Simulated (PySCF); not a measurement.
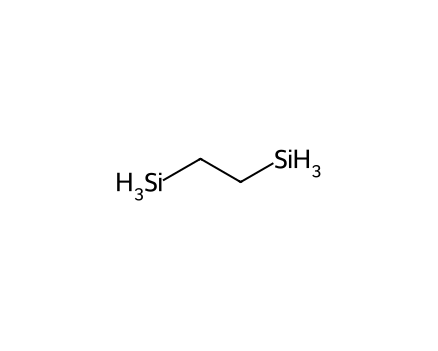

Simulated data, not a measurement (program: PySCF).

A structural formula.

Give its SMILES.

[SiH3]CC[SiH3]

Give the formula, hydrogens included.

C2H10Si2.

An optimisation with PBE0-D3(BJ)/def2-SVP gave a structure of which point group?

C2h. Other conformers may differ.

The PBE0-D3(BJ)/def2-SVP geometry optimisation behind this (14 atoms in its input) took 30 s on one thread (processor not recorded).
